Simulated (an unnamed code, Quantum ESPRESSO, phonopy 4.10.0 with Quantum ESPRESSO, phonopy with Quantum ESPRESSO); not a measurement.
# CeSnSe3 (Pm-3m): zone-centre modes from displaced atoms

Is this structure of CeSnSe3 (Pm-3m) stable at the zone centre?

Calculated with Quantum ESPRESSO 7.5; DFT PBEsol, scalar-relativistic, plane waves, PseudoDojo norm-conserving, 4f in core pseudopotentials (first level).

The structure was built from a prototype and need not be the compound's stable phase.

## Step 1: Starting point

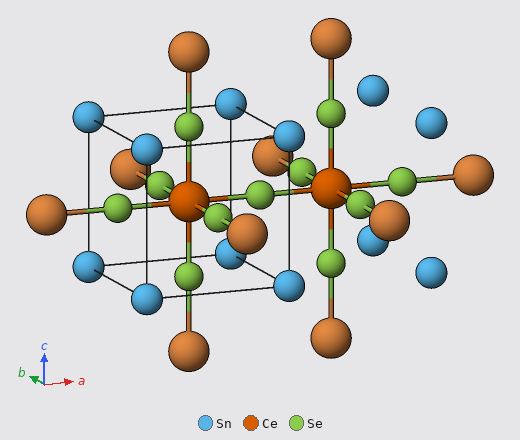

The starting structure, seen slightly off an axis (tin blue, cerium orange, selenium green). 2×1×1 cells are drawn. Some periodic images of atoms are drawn too.

## Step 2: A probe with smearing

A cheap run with smearing and empty bands tells whether the crystal has a gap, which sets the smearing width and the k meshes later on.

This step: DFT PBEsol, scalar-relativistic, plane waves, norm-conserving pseudopotentials, 4f in core (unnamed code).

File input.yaml:

```yaml
crystal:
  lattice:
    - [5.586, 0.0, 0.0]
    - [0.0, 5.586, 0.0]
    - [0.0, 0.0, 5.586]
  atoms:
    - { symbol: Sn, position: [0.0, 0.0, 0.0] }
    - { symbol: Ce, position: [0.5, 0.5, 0.5] }
    - { symbol: Se, position: [0.5, 0.5, 0.0] }
    - { symbol: Se, position: [0.5, 0.0, 0.5] }
    - { symbol: Se, position: [0.0, 0.5, 0.5] }
kpoints:
  mp_grid: { grid: [4, 4, 4] }
hamiltonian:
  xc: pbesol
  pseudopotentials:
    kind: nc
    paw: { Ce: "pseudopotentials/pbe/nc/lanthanide_3plus/Ce.nc.paw" }
scf:
  occupations: { method: gaussian, width: 0.1 }
output:
  forces: true
  stress: true
  eigenvalues: true
```

Run with:

```console
$ dft run input.yaml --threads 4 --pin off --max-ram 9216MiB --backend cpu --events-out ev --progress --plain --runs-dir out
```

Numbers of over 12 decimals in the logs are rounded to 6 here.

What it wrote:

```text
Warning: <dir> the record states the generating functional pbe (its physics header spells it `PBE`), which answers neither for hamiltonian.xc's functional nor for the pbesol family's — results may be inconsistent (PPs are generated against a specific XC)
Engine: dft, aarch64-unknown-linux-gnu
Pseudopotentials: kind: nc
Pseudopotential: Sn, nc, valence charge 14, recommended cutoff 979.609905 eV (normal), Sn.nc.paw (PseudoDojo's, or run here from an input of PseudoDojo's: the run reads no file of this project's for it)
Pseudopotential: Ce, nc, valence charge 11, recommended cutoff 653.07327 eV (normal), <dir>
Pseudopotential: Se, nc, valence charge 16, recommended cutoff 1170.089609 eV (normal), Se.nc.paw (PseudoDojo's, or run here from an input of PseudoDojo's: the run reads no file of this project's for it)
Functional definition: PBEsol
  exchange = pbesol_x
  correlation = pbesol_c
Crystal: 5 atoms, lattice volume = 174.302 Å³
[...]
--- Forces (eV/Å), atoms counted from 1 ---
  atom   1  Sn    -0.00000000     0.00000000    -0.00000000
  atom   2  Ce     0.00000000    -0.00000000    -0.00000000
  atom   3  Se    -0.00000000     0.00000000    -0.00000000
  atom   4  Se     0.00000000    -0.00000000     0.00000000
  atom   5  Se     0.00000000    -0.00000000     0.00000000
  max |Σ_I F_I| component: 1.31e-27 eV/Å
--- Stress (GPa, compression-positive) ---
        0.180155      -0.000000       0.000000
        0.000000       0.180155       0.000000
        0.000000       0.000000       0.180155
  P = ⅓ Tr σ = 0.1802 GPa (1.802 kbar)
--- Band table (eV; the first three rows and the last of 10) ---
  k-point 0: bands = [... 33 lower, 5.3582, 6.0621, 6.0621, 6.0621, 7.9714, 7.9714, 7.9714, 8.1588, ... 2 higher]
  k-point 1: bands = [... 33 lower, 5.0104, 5.1931, 5.9994, 5.9994, 7.1200, 7.6494, 7.6494, 8.2121, ... 2 higher]
  k-point 2: bands = [... 33 lower, 5.0454, 5.0740, 6.0281, 6.0281, 6.3040, 7.3355, 7.3355, 8.2689, ... 2 higher]
  k-point 9: bands = [... 33 lower, 3.3407, 6.2710, 6.2710, 6.2710, 7.7633, 7.7633, 7.7633, 11.5600, ... 2 higher]
[key lines of the parts left out:]
SCF converged after 10 iterations
Free energy (F): -12999.005479 eV
Fermi energy:    5.947681 eV
```

It took 4.2 s on 4 threads of Arm Neoverse V2, shared host; peak memory 1.1 GiB.

Worked out from the results:

* pressure: 0.1802 GPa
* volume per atom: 34.86 Å³
* gap on the k-mesh: 0 eV

No gap opens on this mesh, so smearing is kept; the start stands at 0.18 GPa.

## Step 3: The level's own cell, Quantum ESPRESSO PBEsol

A level has its own equilibrium cell, which is sought here. Plane waves with 4f in core potentials: the basis doesn't move with the atoms and converges with the cutoff.

This step: DFT PBEsol, scalar-relativistic, plane waves, PseudoDojo norm-conserving, 4f in core pseudopotentials (Quantum ESPRESSO 7.5).

File relax.py:

```python
import os
import numpy as np
from ase.io import read, write
from ase.calculators.espresso import Espresso, EspressoProfile
from ase.constraints import FixSymmetry
from ase.optimize import BFGS
from ase.filters import FrechetCellFilter

def calculator(label):
    return Espresso(profile=EspressoProfile(command='mpirun -n 4 pw.x -nk 4', pseudo_dir=os.path.abspath('pseudo')), directory=label,
                    pseudopotentials={'Sn': 'Sn.upf', 'Ce': 'Ce.upf', 'Se': 'Se.upf'}, kpts=(6, 6, 6),
                    input_data=dict(ecutwfc=90.0, ecutrho=360.0, occupations='smearing', smearing='fd', degauss=0.00735, conv_thr=1e-10,
                                    mixing_beta=0.7, electron_maxstep=200, tprnfor=True, tstress=True, disk_io='none', input_dft='pbesol'))

atoms = read('POSCAR')
atoms.set_constraint(FixSymmetry(atoms, symprec=1e-3))
atoms.calc = calculator('relax')
opt = BFGS(FrechetCellFilter(atoms), trajectory='relax.traj')
if not opt.run(fmax=0.002, steps=80):
    raise RuntimeError('relaxation not converged')
print('cell', atoms.cell.cellpar().round(4), 'volume per atom', round(atoms.get_volume() / len(atoms), 4))
```

File POSCAR:

```
Sn Ce Se
 1.0000000000000000
     5.5860000000000003    0.0000000000000000    0.0000000000000000
     0.0000000000000000    5.5860000000000003    0.0000000000000000
     0.0000000000000000    0.0000000000000000    5.5860000000000003
 Sn  Ce  Se 
   1   1   3
Direct
  0.0000000000000000  0.0000000000000000  0.0000000000000000
  0.4999999999999999  0.4999999999999999  0.4999999999999999
  0.4999999999999999  0.4999999999999999  0.0000000000000000
  0.4999999999999999  0.0000000000000000  0.4999999999999999
  0.0000000000000000  0.4999999999999999  0.4999999999999999
```

Run with:

```console
$ python relax.py
```

What it wrote:

```text
[clock times left out]
Step          Energy          fmax
BFGS:    0   -12998.319609        0.134975
BFGS:    1   -12998.320365        0.124973
BFGS:    2   -12998.324998        0.001626
cell [ 5.6151  5.6151  5.6151 90.     90.     90.    ] volume per atom 35.409
```

The steps of the relaxation:

| step | energy less that of the first step (eV) | volume (Å³) |
| --- | --- | --- |
| 1 | 0.0000 | 174.30 |
| 2 | -0.0008 | 174.50 |
| 3 | -0.0054 | 177.04 |

| conventional cell, symmetrised | before | after | change |
| --- | --- | --- | --- |
| a (Å) | 5.586 | 5.615 | +0.5 % |
| b (Å) | 5.586 | 5.615 | +0.5 % |
| c (Å) | 5.586 | 5.615 | +0.5 % |
| volume (Å³/atom) | 34.86 | 35.41 | +1.6 % |

Final coordinates:

```xyz
5
Lattice="5.6151 0.0000 0.0000 0.0000 5.6151 0.0000 0.0000 0.0000 5.6151" Properties=species:S:1:pos:R:3 pbc="T T T"
Sn    0.0000    0.0000    0.0000
Ce    2.8076    2.8076    2.8076
Se    2.8076    2.8076    0.0000
Se    2.8076    0.0000    2.8076
Se    0.0000    2.8076    2.8076
```

Numbers from this step:

| Item | Value |
| --- | --- |
| volume per atom | 35.41 Å³ |

The cutoff is raised for this step, since the stress converges more slowly than the forces and a low one would shrink the cell.

## Step 4: Displaced cells, Quantum ESPRESSO PBEsol (own cell)

At the zone centre all cells move alike, so single atoms of the unit cell are moved, by 0.02 Å along the few directions that symmetry leaves unlike.

File forces.py:

```python
import os
import numpy as np
from ase.io import read, write
from ase.calculators.espresso import Espresso, EspressoProfile
from glob import glob

def calculator(label):
    return Espresso(profile=EspressoProfile(command='mpirun -n 4 pw.x -nk 4', pseudo_dir=os.path.abspath('pseudo')), directory=label,
                    pseudopotentials={'Sn': 'Sn.upf', 'Ce': 'Ce.upf', 'Se': 'Se.upf'}, kpts=(6, 6, 6),
                    input_data=dict(ecutwfc=78.0, ecutrho=312.0, occupations='smearing', smearing='fd', degauss=0.00735, conv_thr=1e-10,
                                    mixing_beta=0.7, electron_maxstep=200, tprnfor=True, tstress=False, disk_io='none', input_dft='pbesol'))

forces = []
for name in sorted(glob('POSCAR-*')):
    atoms = read(name, format='vasp')
    atoms.calc = calculator(name.replace('POSCAR', 'disp'))
    forces.append(atoms.get_forces())
    print(name, 'energy', round(atoms.get_potential_energy(), 6), 'eV  largest force', round(float(abs(forces[-1]).max()), 5), 'eV/A', flush=True)
np.save('forces.npy', np.array(forces))
```

File POSCAR:

```
Sn Ce Se
 1.0000000000000000
     5.6151467999999980    0.0000000000000000    0.0000000000000000
     0.0000000000000000    5.6151467999999980    0.0000000000000000
     0.0000000000000000    0.0000000000000000    5.6151467999999980
 Sn  Ce  Se 
   1   1   3
Direct
  0.0000000000000000  0.0000000000000000  0.0000000000000000
  0.5000000000000000  0.5000000000000000  0.5000000000000000
  0.5000000000000000  0.5000000000000000  0.0000000000000000
  0.5000000000000000  0.0000000000000000  0.5000000000000000
  0.0000000000000000  0.5000000000000000  0.5000000000000000
```

File displace.py:

```python
import phonopy
from phonopy.interface.calculator import read_crystal_structure, write_supercells_with_displacements

cell, info = read_crystal_structure('POSCAR', interface_mode='vasp')
ph = phonopy.Phonopy(cell, supercell_matrix=[1, 1, 1], primitive_matrix='P')
ph.generate_displacements(distance=0.02)
write_supercells_with_displacements('vasp', ph.supercell, ph.supercells_with_displacements)
ph.save('phonopy_disp.yaml')
print(len(ph.supercells_with_displacements), 'displaced supercells of', len(ph.supercell), 'atoms')
```

Run with:

```console
$ python displace.py
$ python forces.py
```

What it wrote:

```text
POSCAR-001 energy -12998.314247 eV  largest force 0.06203 eV/A
POSCAR-002 energy -12998.311916 eV  largest force 0.21251 eV/A
POSCAR-003 energy -12998.31262 eV  largest force 0.1682 eV/A
```

The largest force components lie between 0.062 and 0.21 eV/Å.

## Step 5: From forces to phonons, Quantum ESPRESSO PBEsol (own cell)

Forces over shifts give the constants, symmetry fills in the rest, and the drift of the forces is removed so that the acoustic modes vanish at Γ.

File phonons.py:

```python
import numpy as np
import phonopy

ph = phonopy.load('phonopy_disp.yaml', produce_fc=False, is_nac=False)
f = np.load('forces.npy')
ph.forces = f - f.mean(axis=1, keepdims=True)
ph.produce_force_constants()
ph.symmetrize_force_constants()
ph.run_qpoints([[0, 0, 0]])
print('THz', np.round(ph.qpoints.frequencies[0], 3))
ph.set_irreps([0, 0, 0], degeneracy_tolerance=0.05)
ph.show_irreps()
```

Run with:

```console
$ python phonons.py
```

What it wrote:

```text
THz [-3.287 -3.287 -3.287 -2.516 -2.516 -2.516 -1.431 -1.431 -1.431 -0.
 -0.     0.     7.293  7.293  7.293]

-------------------------------
  Irreducible representations
-------------------------------
q-point: [0. 0. 0.]
Point group: m-3m
Point group at q-point: m-3m

Original rotation matrices:

     1         2         3         4         5         6
 --------  --------  --------  --------  --------  --------
  1  0  0  -1  0  0   0 -1  0   0  1  0  -1  0  0   1  0  0
  0  1  0   0 -1  0   1  0  0  -1  0  0   0 -1  0   0  1  0
  0  0  1   0  0 -1   0  0  1   0  0 -1   0  0  1   0  0 -1

     7         8         9        10        11        12
 --------  --------  --------  --------  --------  --------
  0  1  0   0 -1  0   1  0  0  -1  0  0   0 -1  0   0  1  0
 -1  0  0   1  0  0   0 -1  0   0  1  0  -1  0  0   1  0  0
  0  0  1   0  0 -1   0  0 -1   0  0  1   0  0 -1   0  0  1

    13        14        15        16        17        18
 --------  --------  --------  --------  --------  --------
 -1  0  0   1  0  0   0  1  0   0 -1  0   0  0  1   0  0 -1
  0  1  0   0 -1  0   1  0  0  -1  0  0   1  0  0  -1  0  0
  0  0 -1   0  0  1   0  0 -1   0  0  1   0  1  0   0 -1  0

    19        20        21        22        23        24
 --------  --------  --------  --------  --------  --------
  0  0  1   0  0 -1   0  0  1   0  0 -1   0  0  1   0  0 -1
  0 -1  0   0  1  0  -1  0  0   1  0  0   0  1  0   0 -1  0
  1  0  0  -1  0  0   0 -1  0   0  1  0  -1  0  0   1  0  0

    25        26        27        28        29        30
 --------  --------  --------  --------  --------  --------
  0  0 -1   0  0  1   0  0 -1   0  0  1   0  0 -1   0  0  1
  1  0  0  -1  0  0   0 -1  0   0  1  0  -1  0  0   1  0  0
  0 -1  0   0  1  0  -1  0  0   1  0  0   0  1  0   0 -1  0

    31        32        33        34        35        36
 --------  --------  --------  --------  --------  --------
  0  0 -1   0  0  1   0  1  0   0 -1  0   1  0  0  -1  0  0
[...]
37        38        39        40        41        42
 --------  --------  --------  --------  --------  --------
[...]
43        44        45        46        47        48
 --------  --------  --------  --------  --------  --------
[...]
Transformation matrix:

 1.000  0.000  0.000
 0.000  1.000  0.000
 0.000  0.000  1.000

Rotation matrices after transformation matrix:

     E         i        C4        S4       C4^2       sgh
 --------  --------  --------  --------  --------  --------
[...]
C4        S4       C4^2       sgh       C2        sgd
 --------  --------  --------  --------  --------  --------
[...]
C4^2       sgh       C2        sgd       C3        S6
 --------  --------  --------  --------  --------  --------
[...]
C2        sgd       C3        S6        C4        S4
 --------  --------  --------  --------  --------  --------
[...]
C3        S6        C2        sgd       C3        S6
 --------  --------  --------  --------  --------  --------
[...]
C4        S4        C3        S6        C4        S4
 --------  --------  --------  --------  --------  --------
[...]
0  1  0   0 -1  0   0  0  1   0  0 -1   0  0  1   0  0 -1
  1  0  0  -1  0  0   1  0  0  -1  0  0   0 -1  0   0  1  0

    C3        S6        C2        sgd       C3        S6
 --------  --------  --------  --------  --------  --------
  0 -1  0   0  1  0  -1  0  0   1  0  0   0 -1  0   0  1  0
  0  0  1   0  0 -1   0  0  1   0  0 -1   0  0 -1   0  0  1
 -1  0  0   1  0  0   0  1  0   0 -1  0   1  0  0  -1  0  0

    C2        sgd       C3        S6        C4        S4
 --------  --------  --------  --------  --------  --------
 -1  0  0   1  0  0   0  1  0   0 -1  0   1  0  0  -1  0  0
  0  0 -1   0  0  1   0  0 -1   0  0  1   0  0 -1   0  0  1
  0 -1  0   0  1  0  -1  0  0   1  0  0   0  1  0   0 -1  0

Character table:

  1 (  -3.287): T1u
    ( 3,   0.0) ( 3, 180.0) ( 1,   0.0) ( 1, 180.0) ( 1, 180.0) ( 1,   0.0)
    ( 1,   0.0) ( 1, 180.0) ( 1, 180.0) ( 1,   0.0) ( 1, 180.0) ( 1,   0.0)
    ( 1, 180.0) ( 1,   0.0) ( 1, 180.0) ( 1,   0.0) ( 0,   0.0) ( 0,   0.0)
    ( 1, 180.0) ( 1,   0.0) ( 0,   0.0) ( 0,   0.0) ( 1,   0.0) ( 1, 180.0)
    ( 0,   0.0) ( 0,   0.0) ( 1, 180.0) ( 1,   0.0) ( 0,   0.0) ( 0,   0.0)
    ( 1,   0.0) ( 1, 180.0) ( 0,   0.0) ( 0,   0.0) ( 1,   0.0) ( 1, 180.0)
    ( 0,   0.0) ( 0,   0.0) ( 1, 180.0) ( 1,   0.0) ( 0,   0.0) ( 0,   0.0)
    ( 1, 180.0) ( 1,   0.0) ( 0,   0.0) ( 0,   0.0) ( 1,   0.0) ( 1, 180.0)

  4 (  -2.516): T2u
    ( 3,   0.0) ( 3, 180.0) ( 1, 180.0) ( 1,   0.0) ( 1, 180.0) ( 1,   0.0)
    ( 1, 180.0) ( 1,   0.0) ( 1, 180.0) ( 1,   0.0) ( 1,   0.0) ( 1, 180.0)
    ( 1, 180.0) ( 1,   0.0) ( 1,   0.0) ( 1, 180.0) ( 0,   0.0) ( 0,   0.0)
    ( 1,   0.0) ( 1, 180.0) ( 0,   0.0) ( 0,   0.0) ( 1, 180.0) ( 1,   0.0)
    ( 0,   0.0) ( 0,   0.0) ( 1,   0.0) ( 1, 180.0) ( 0,   0.0) ( 0,   0.0)
    ( 1, 180.0) ( 1,   0.0) ( 0,   0.0) ( 0,   0.0) ( 1, 180.0) ( 1,   0.0)
    ( 0,   0.0) ( 0,   0.0) ( 1,   0.0) ( 1, 180.0) ( 0,   0.0) ( 0,   0.0)
    ( 1,   0.0) ( 1, 180.0) ( 0,   0.0) ( 0,   0.0) ( 1, 180.0) ( 1,   0.0)

  7 (  -1.431): T1u
[...]
10 (  -0.000): T1u
[...]
13 (   7.293): T1u
    ( 3,   0.0) ( 3, 180.0) ( 1,   0.0) ( 1, 180.0) ( 1, 180.0) ( 1,   0.0)
    ( 1,   0.0) ( 1, 180.0) ( 1, 180.0) ( 1,   0.0) ( 1, 180.0) ( 1,   0.0)
    ( 1, 180.0) ( 1,   0.0) ( 1, 180.0) ( 1,   0.0) ( 0,   0.0) ( 0,   0.0)
    ( 1, 180.0) ( 1,   0.0) ( 0,   0.0) ( 0,   0.0) ( 1,   0.0) ( 1, 180.0)
    ( 0,   0.0) ( 0,   0.0) ( 1, 180.0) ( 1,   0.0) ( 0,   0.0) ( 0,   0.0)
    ( 1,   0.0) ( 1, 180.0) ( 0,   0.0) ( 0,   0.0) ( 1,   0.0) ( 1, 180.0)
    ( 0,   0.0) ( 0,   0.0) ( 1, 180.0) ( 1,   0.0) ( 0,   0.0) ( 0,   0.0)
    ( 1, 180.0) ( 1,   0.0) ( 0,   0.0) ( 0,   0.0) ( 1,   0.0) ( 1, 180.0)
```

Worked out from the results:

- highest optical zone-centre mode (no LO-TO term): 243.3 cm⁻¹
- lowest optical zone-centre mode: -109.6 cm⁻¹

No LO-TO term; unit eigenvectors of the mass-weighted matrix. The modes at Γ (shares of kinetic energy by element, %) (negative means imaginary):

| mode | frequency (cm⁻¹) | symmetry | Sn % | Ce % | Se % |
| --- | --- | --- | --- | --- | --- |
| 1 | -109.6 | T1u | 55 | 0 | 45 |
| 2 | -109.6 | T1u | 55 | 0 | 45 |
| 3 | -109.6 | T1u | 55 | 0 | 45 |
| 4 | -83.9 | T2u | 0 | 0 | 100 |
| 5 | -83.9 | T2u | 0 | 0 | 100 |
| 6 | -83.9 | T2u | 0 | 0 | 100 |
| 7 | -47.7 | T1u | 21 | 42 | 37 |
| 8 | -47.7 | T1u | 21 | 42 | 37 |
| 9 | -47.7 | T1u | 21 | 42 | 37 |
| 10 | 0.0 | T1u | 24 | 28 | 48 |
| 11 | 0.0 | T1u | 24 | 28 | 48 |
| 12 | 0.0 | T1u | 24 | 28 | 48 |
| 13 | 243.3 | T1u | 0 | 30 | 70 |
| 14 | 243.3 | T1u | 0 | 30 | 70 |
| 15 | 243.3 | T1u | 0 | 30 | 70 |

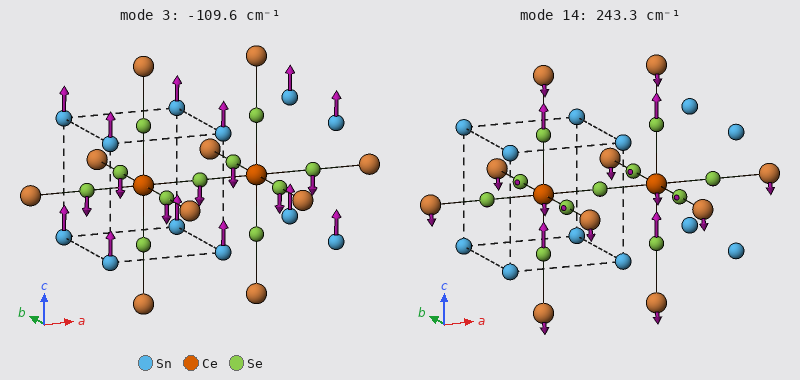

Displacement patterns of modes 3 and 14 at Γ; arrows are exaggerated. 2×1×1 cells are drawn. Some periodic images of atoms are drawn too.

The lowest optical mode at Γ is imaginary, 110i cm⁻¹.

## Step 6: Summary of results

```
space group after relaxation                                   : Pm-3m
highest optical zone-centre mode (no LO-TO term) (first level) : 243.3 cm⁻¹
```

In words: With Quantum ESPRESSO PBEsol the optical modes of CeSnSe3 at the zone centre run from 110i to 243 cm⁻¹, so the structure is a saddle point at this level. These are harmonic frequencies at zero temperature: anharmonic shifts and linewidths and thermal expansion are left out. Spin-orbit coupling is left out, which can matter for the heavy elements here. In a metal the frequencies hang on the k mesh and the smearing, most of all near Kohn anomalies. The 4f electrons are frozen in the core as for a trivalent ion, in files made for PBE, so their moments and any magnetic order are left out. The structure is a hypothetical one, built on a prototype.

[Host names and launcher messages were left out of these logs when they were recorded.]

[Logs are printed without paths, hosts, clocks, repeated set-up lines and the standing remarks that a program may print on its own settings, such as how far it seeks lower states.]

[Hosts, paths, dates, database ids (printed as entryN), source tags and the programs' standing remarks are cut or masked in the printed files.]
